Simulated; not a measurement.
# Simulated STM of Au(110)-(3x1)-Ge surface alloy, part 2 of 3

Wanted: filled- and empty-state images of Au(110)-(3x1)-Ge surface alloy.

Plane-wave DFT, PBE-D3(BJ), built-in PAW (the session's first sound run).

So far, work function, upper face (eV): step 2 (relaxation) 4.69.

**3. Images and spectra**

This step: plane-wave DFT, PBE-D3(BJ), built-in PAW; Tersoff-Hamann images.

In the Tersoff-Hamann model the current follows the density of the states between the Fermi level and the bias, at the tip's place. That density is a faint tail, so the mesh is dense, empty bands are added and converged tightly, and narrow windows give the spectrum.

input.yaml

```yaml
crystal:
  lattice:
    - [4.08, 0.0, 0.0]
    - [0.0, 8.6549870017, 0.0]
    - [0.0, 0.0, 23.0699913345]
  atoms:
    - { symbol: Au, position: [0.0, 1.7e-09, 0.3684440049] }
    - { symbol: Au, position: [0.0, 0.3333333317, 0.3684440049] }
    - { symbol: Au, position: [0.0, 0.6666666667, 0.3684440049] }
    - { symbol: Au, position: [0.5, 0.1666666667, 0.4309710259] }
    - { symbol: Au, position: [0.5, 0.5000000017, 0.4309710259] }
    - { symbol: Au, position: [0.5, 0.8333333317, 0.4309710259] }
    - { symbol: Au, position: [0.0, -0.0012486744, 0.494677664] }
    - { symbol: Au, position: [0.0, 0.3345820078, 0.494677664] }
    - { symbol: Au, position: [0.0, 0.6666666667, 0.4968981106] }
    - { symbol: Au, position: [0.5, 0.1666666667, 0.5611168653] }
    - { symbol: Au, position: [0.5, 0.5014864133, 0.5647476925] }
    - { symbol: Au, position: [0.5, 0.83184692, 0.5647476925] }
    - { symbol: Au, position: [0.0, 0.0014065316, 0.6198096772] }
    - { symbol: Au, position: [0.0, 0.3319268017, 0.6198096772] }
    - { symbol: Ge, position: [0.0, 0.6666666667, 0.6168546527] }
kpoints:
  mp_grid: { grid: [14, 8, 1] }
hamiltonian:
  xc: pbe
  dispersion: d3bj
scf:
  occupations: { method: fermi_dirac, width: 0.05 }
  convergence: { dr2_threshold: 1.0e-09 }
  n_extra_bands: 30
efield:
  axis: 3
  dipole_correction: true
  ramp_position: 0.97
  ramp_width: 0.06
output:
  band_densities:
    - { e_range: [-0.3, 0] }
    - { e_range: [-1.0, 0] }
    - { e_range: [-2.0, 0] }
    - { e_range: [0, 0.3] }
    - { e_range: [0, 1.0] }
    - { e_range: [0, 2.0] }
    - { e_range: [-2.0, -1.8] }
    - { e_range: [-1.8, -1.6] }
    - { e_range: [-1.6, -1.4] }
    - { e_range: [-1.4, -1.2] }
    - { e_range: [-1.2, -1.0] }
    - { e_range: [-1.0, -0.8] }
    - { e_range: [-0.8, -0.6] }
    - { e_range: [-0.6, -0.4] }
    - { e_range: [-0.4, -0.2] }
    - { e_range: [-0.2, 0.0] }
    - { e_range: [0.0, 0.2] }
    - { e_range: [0.2, 0.4] }
    - { e_range: [0.4, 0.6] }
    - { e_range: [0.6, 0.8] }
    - { e_range: [0.8, 1.0] }
    - { e_range: [1.0, 1.2] }
    - { e_range: [1.2, 1.4] }
    - { e_range: [1.4, 1.6] }
    - { e_range: [1.6, 1.8] }
    - { e_range: [1.8, 2.0] }
  band_residual_tolerance: 0.0001
  dos: { projected: true, e_range: [-5, 4] }
  write_potential: true
  write_density: true
  volumetric_format: npy
```

Run with:

```
dft run input.yaml --threads 8 --pin off --max-ram 12288MiB --backend cpu --events-out ev --progress --plain --runs-dir out
```

Numbers of over 12 decimals in the logs are rounded to 6 here.

Log:

```text
[...]
Crystal: 15 atoms, lattice volume = 814.656 Å³
Basis set: ecut = 420 eV, 15869 PW (Γ)
Bands: 170, of which v1, the nominal top of the filled ones, is band 140 counted from 1 (139 counted from 0)
Symmetry: 4 space group operations
[...]
k-points: 40 of 112
[...]
SCF iter   1: F=—  HF=-188388.251630 eV  |F-HF|=—  |Δ(HF+E_count)|=         —  Δρ=1.96e-3  dr2=1.58e-1  ethr=1.77e-3  p=0.036 e·Å  D=7.89e-3 V/Å  ΔV_dip=-0.18 eV  dr2_dipole=7.08e-4  V_vac-E_F(+/−)=4.46/4.64 eV  ⟨swp⟩=7.3  Hψ=27728  notcnv=0  defer=396
[...]
SCF iter  10: F=-188388.280502 eV  HF=-188388.280502 eV  |F-HF|=9.31e-10  |Δ(HF+E_count)|=   8.06e-9  Δρ=1.88e-7  dr2=3.58e-10  ethr=1.00e-12  p=0.052 e·Å  D=1.15e-2 V/Å  ΔV_dip=-0.27 eV  dr2_dipole=1.36e-11  V_vac-E_F(+/−)=4.65/4.92 eV  ⟨swp⟩=21.6  Hψ=33136  notcnv=0
SCF 1 converged in 10 iterations: F = -188388.280502 eV  dr2 = 3.58e-10
[...]
SCF converged after 10 iterations
Free energy (F): -188388.280502 eV
[...]
Internal energy: -188388.239598 eV  (E = F + TS)
E sigma→0 (E₀):  -188388.260050 eV
Entropy (-TS):   -0.040904 eV (-2.727 meV/atom)
Fermi energy:    2.996179 eV
Dipole field:    D = 0.011489 V/Å  (p = 0.051726 e·Å, saw-weighted, corrected)
Work function:   Φ+ = 4.6522 eV   Φ− = 4.9173 eV
[...]
--- Band table (eV; the first three rows and the last of 40) ---
  k-point 0: bands = [... 136 lower, 1.2743, 1.3546, 2.1085, 2.5174, 3.0756, 4.3683, 4.6602, 4.9412, ... 26 higher]
  k-point 1: bands = [... 136 lower, 1.3283, 1.3555, 2.0271, 2.6454, 3.1610, 4.4320, 4.4447, 4.5737, ... 26 higher]
  k-point 2: bands = [... 136 lower, 1.3410, 1.8965, 1.9192, 2.8595, 3.4402, 3.7709, 4.2852, 4.6373, ... 26 higher]
  k-point 39: bands = [... 136 lower, 1.9860, 2.2925, 2.3912, 2.6757, 2.6981, 3.4176, 3.8486, 4.2849, ... 26 higher]
--- Band densities, each state counted as filled ---
  window                                       electrons  max residual (eV)  cut levels
  e_range: [-0.3, 0]                            1.553571             3.0e-6           0
  e_range: [-1, 0]                              5.089286             3.0e-6           0
  e_range: [-2, 0]                             18.107143             3.0e-6           0
  e_range: [0, 0.3]                             1.535714             3.3e-5           0
  e_range: [0, 1]                               5.214286             3.9e-5           0
  e_range: [0, 2]                              10.857143             3.9e-5           0
  e_range: [-2, -1.8]                           6.946429             2.2e-6           0
  e_range: [-1.8, -1.6]                         2.928571             2.1e-6           0
  e_range: [-1.6, -1.4]                         1.232143             2.2e-6           0
  e_range: [-1.4, -1.2]                         0.821429             2.0e-6           0
  e_range: [-1.2, -1]                           1.089286             2.1e-6           0
  e_range: [-1, -0.8]                           1.267857             2.2e-6           0
  e_range: [-0.8, -0.6]                         0.892857             2.2e-6           0
  e_range: [-0.6, -0.4]                         0.732143             2.1e-6           0
  e_range: [-0.4, -0.2]                         1.357143             2.2e-6           0
  e_range: [-0.2, 0]                            0.839286             3.0e-6           0
  e_range: [0, 0.2]                             1.196429             3.3e-5           0
  e_range: [0.2, 0.4]                           1.214286             3.4e-5           0
  e_range: [0.4, 0.6]                           1.125000             3.9e-5           0
  e_range: [0.6, 0.8]                           0.732143             3.3e-5           0
  e_range: [0.8, 1]                             0.946429             3.4e-5           0
  e_range: [1, 1.2]                             1.267857             3.5e-5           0
  e_range: [1.2, 1.4]                           1.321429             3.3e-5           0
  e_range: [1.4, 1.6]                           1.357143             3.5e-5           0
  e_range: [1.6, 1.8]                           0.839286             2.8e-5           0
  e_range: [1.8, 2]                             0.857143             3.0e-5           0
```

The job ended after 2.6 min (8 threads of Arm Neoverse V1, shared host; peak memory 8.4 GiB).

In the SCF lines HF is the Harris–Foulkes energy and dr2 the Hartree energy of the density residual, in eV; the loop may stop once dr2 is under the threshold and the program's other checks hold. Hψ counts applications of the Hamiltonian.

Numbers from this step:

```
energy at zero smearing        : -188388.2601 eV
work function, upper face      : 4.652 eV
work function, lower face      : 4.917 eV
dipole along the normal        : 0.05173 e·Å
decay constant at -0.3 V       : 1.225 Å⁻¹
decay constant at -1 V         : 1.265 Å⁻¹
decay constant at -2 V         : 1.281 Å⁻¹
decay constant at +0.3 V       : 1.102 Å⁻¹
decay constant at +1 V         : 1.091 Å⁻¹
decay constant at +2 V         : 1.046 Å⁻¹
step between the vacuum levels : -0.2651 eV
```

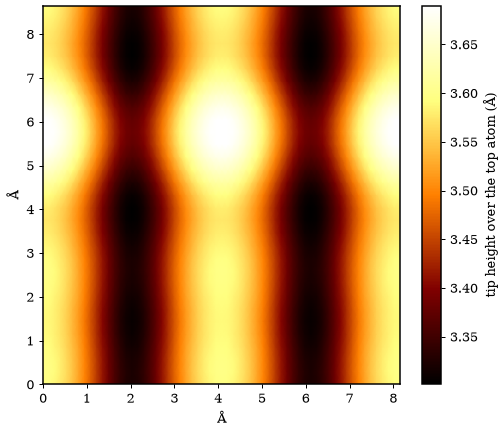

Tip height over the top atom over a1 and a2. Constant current at the density 2.571e-05 e/Å^3, sample bias +0.3 V. The cell is repeated, with its origin at the lower left corner.

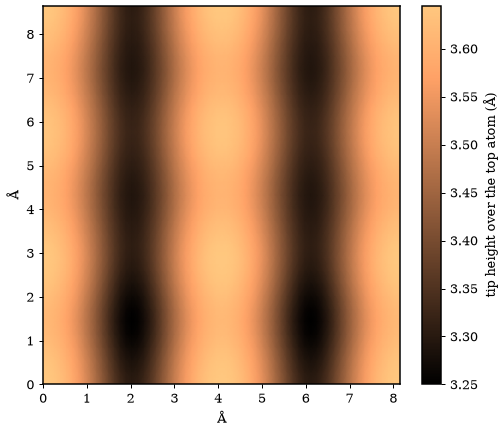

Tip height over the top atom over a1 and a2. Constant current at the density 9.776e-05 e/Å^3, sample bias +1 V. The cell is repeated, with its origin at the lower left corner.

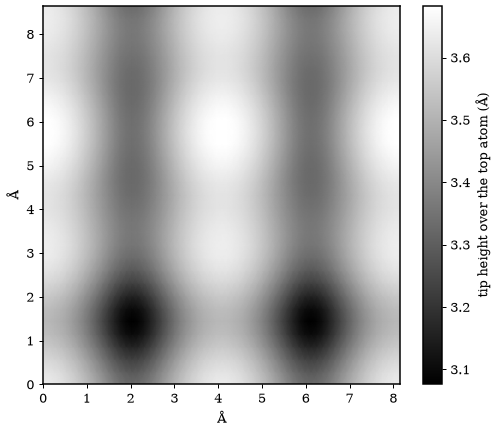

Tip height over the top atom over a1 and a2. Constant current at the density 1.290e-05 e/Å^3, sample bias -0.3 V. The cell is repeated, with its origin at the lower left corner.

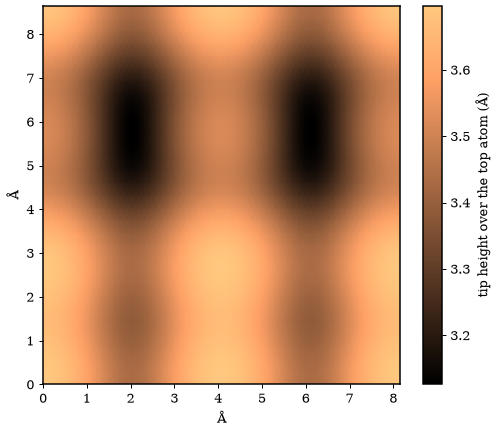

Tip height over the top atom over a1 and a2. Constant current at the density 6.722e-05 e/Å^3, sample bias -2 V. The cell is repeated, with its origin at the lower left corner.

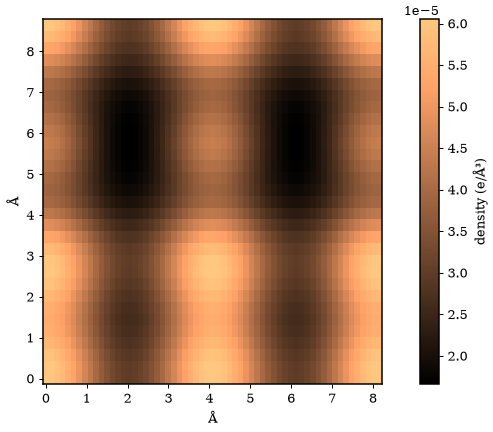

Density over a1 and a2. Constant height 3.5 Å over the top atom, sample bias -1 V. The cell is repeated, with its origin at the lower left corner.

Table of local density of states 4 A over the top atom by energy, zero at the Fermi level; values in e/(Å³ eV):

| energy (eV) | mean over the cell | over Ge (atom 15) | over Au (atom 13) |
| --- | --- | --- | --- |
| -1.90 | 6.4e-6 | 9.5e-6 | 1.0e-5 |
| -1.70 | 7.1e-6 | 9.1e-6 | 9.8e-6 |
| -1.50 | 5.6e-6 | 6.6e-6 | 8.2e-6 |
| -1.30 | 4.1e-6 | 3.2e-6 | 6.5e-6 |
| -1.10 | 1.9e-5 | 4.6e-6 | 3.3e-5 |
| -0.90 | 1.5e-5 | 5.5e-6 | 2.6e-5 |
| -0.70 | 6.7e-6 | 5.1e-6 | 1.1e-5 |
| -0.50 | 6.2e-6 | 7.4e-6 | 1.1e-5 |
| -0.30 | 1.0e-5 | 1.6e-5 | 1.3e-5 |
| -0.10 | 1.3e-5 | 2.1e-5 | 1.8e-5 |
| 0.10 | 2.8e-5 | 4.4e-5 | 3.1e-5 |
| 0.30 | 3.7e-5 | 5.1e-5 | 4.4e-5 |
| 0.50 | 4.4e-5 | 4.9e-5 | 6.0e-5 |
| 0.70 | 2.2e-5 | 4.1e-5 | 2.5e-5 |
| 0.90 | 3.4e-5 | 2.7e-5 | 5.6e-5 |
| 1.10 | 9.4e-5 | 4.9e-5 | 1.6e-4 |
| 1.30 | 8.3e-5 | 6.0e-5 | 1.4e-4 |
| 1.50 | 8.1e-5 | 6.7e-5 | 1.4e-4 |
| 1.70 | 5.2e-5 | 4.8e-5 | 8.2e-5 |
| 1.90 | 4.3e-5 | 5.8e-5 | 5.5e-5 |

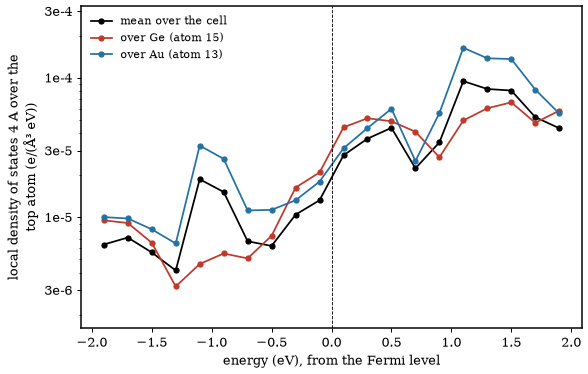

Local density of states 4 A over the top atom, plotted against energy.

States from -1 to 0 eV. Planar mean of the window's density against height over the top atom:

| height over the top atom (Å) | planar mean of the window's density (e/Å³) |
| --- | --- |
| 1.50 | 0.00448 |
| 1.75 | 0.00257 |
| 2.00 | 0.00144 |
| 2.25 | 7.9e-4 |
| 2.50 | 4.3e-4 |
| 2.75 | 2.4e-4 |
| 3.00 | 1.3e-4 |
| 3.25 | 6.8e-5 |
| 3.50 | 3.7e-5 |
| 3.75 | 1.9e-5 |
| 4.00 | 1.0e-5 |
| 4.25 | 5.5e-6 |
| 4.50 | 2.9e-6 |
| 4.75 | 1.5e-6 |
| 5.00 | 8.1e-7 |
| 5.25 | 4.3e-7 |
| 5.50 | 2.3e-7 |
| 5.75 | 1.2e-7 |
| 6.00 | 6.4e-8 |
| 6.25 | 3.4e-8 |
| 6.50 | 1.8e-8 |
| 6.75 | 9.7e-9 |
| 7.00 | 5.2e-9 |

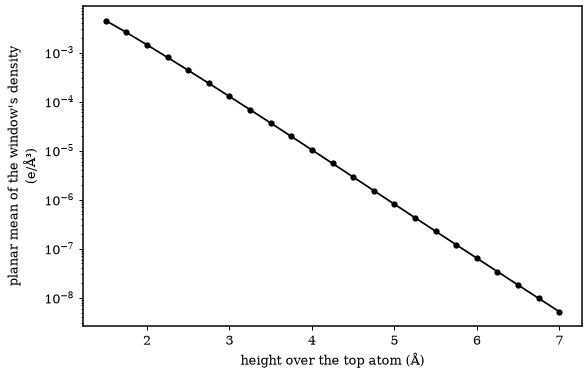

Planar mean of the window's density, plotted against height over the top atom.

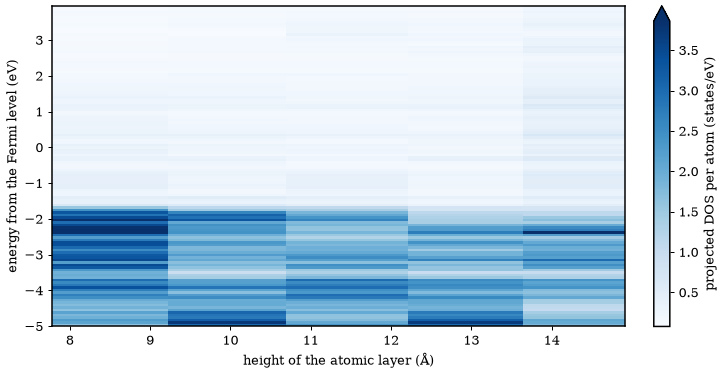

Projected DOS per atom over height of the atomic layer and energy from the Fermi level. Layers: Au3 Au3 Au3 Au3 GeAu2 from below.

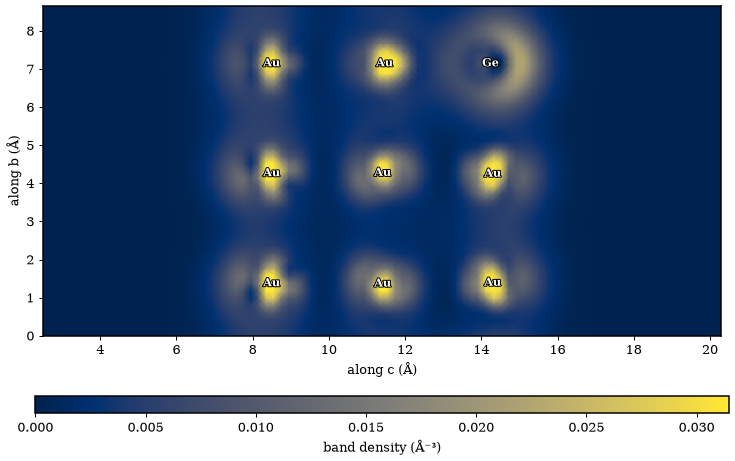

Band density in the cb plane at fractional x = 0.000, with atoms of Au and Ge within 0.2 Å of it. The map starts off the cell's origin, so that atoms lie inside it. The far vacuum is left out of the map.

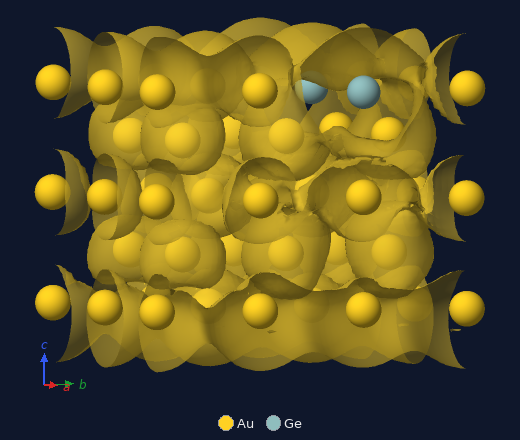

Surface of band density = 0.0037 Å⁻³, which holds about 70 % of the integral of its size. 2×1×1 cells are drawn.

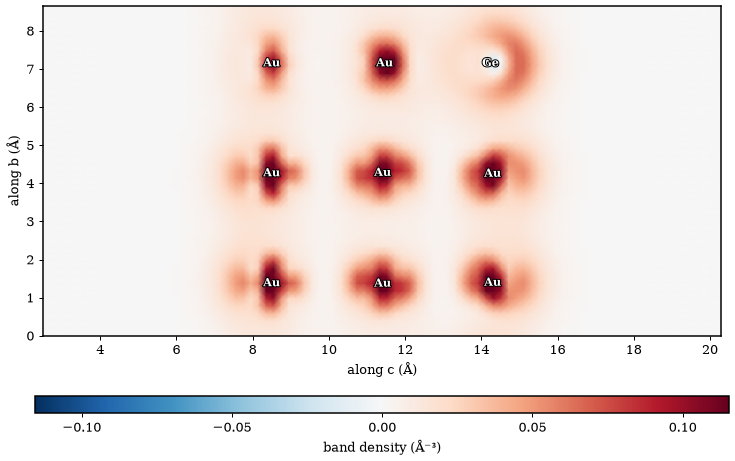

Band density in the cb plane at fractional x = 0.000, with atoms of Au and Ge within 0.2 Å of it. The map starts off the cell's origin, so that atoms lie inside it. The far vacuum is left out of the map.

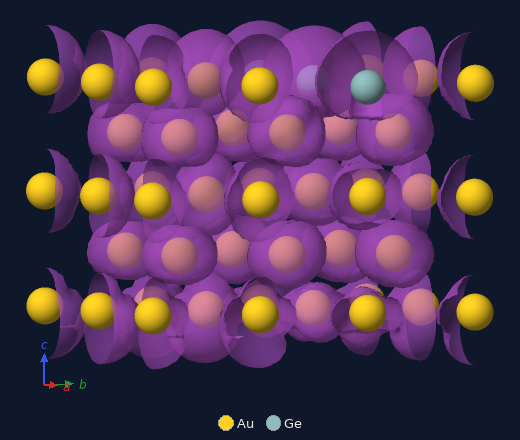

Surface of band density = 0.021 Å⁻³, which holds about 50 % of the integral of its size. 2×1×1 cells are drawn.

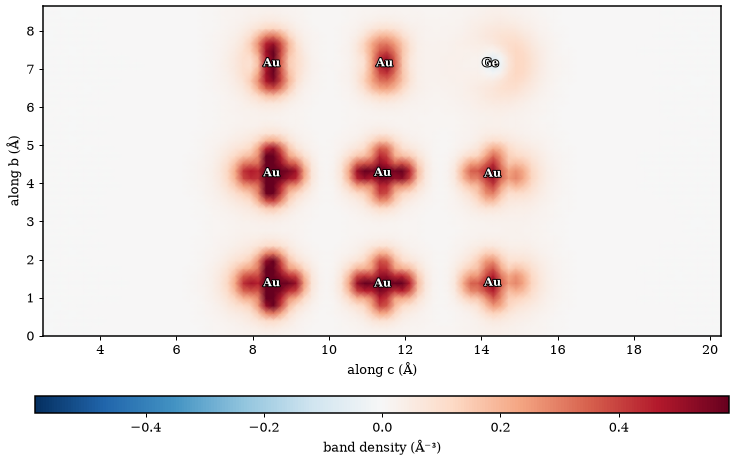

Band density in the cb plane at fractional x = 0.000, with atoms of Au and Ge within 0.2 Å of it. The map starts off the cell's origin, so that atoms lie inside it. The far vacuum is left out of the map.

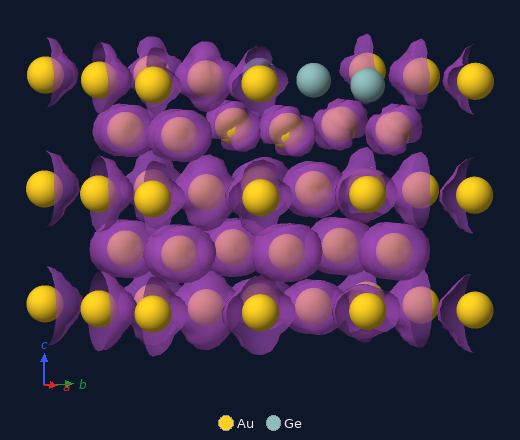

Surface of band density = 0.16 Å⁻³, which holds about 50 % of the integral of its size. 2×1×1 cells are drawn.

By hand: a state at energy E under a flat barrier decays with κ = 0.512 √(barrier in eV) Å⁻¹. For the window at +0.3 V the mean barrier is 4.65 − (+0.15) = 4.50 eV, so κ = 1.09 Å⁻¹ for states at the zone centre; the fit gives 1.10 Å⁻¹. The two agree.

Over the biases and setpoints the corrugation runs from 0.40 to 0.61 Å.

(Part 2 of 3 ends here.)

[Logs are printed without paths, hosts, clocks, repeated set-up lines and the standing remarks that a program may print on its own settings, such as how far it seeks lower states.]

[Hosts, paths, dates, database ids (printed as entryN), source tags and the programs' standing remarks are cut or masked in the printed files.]
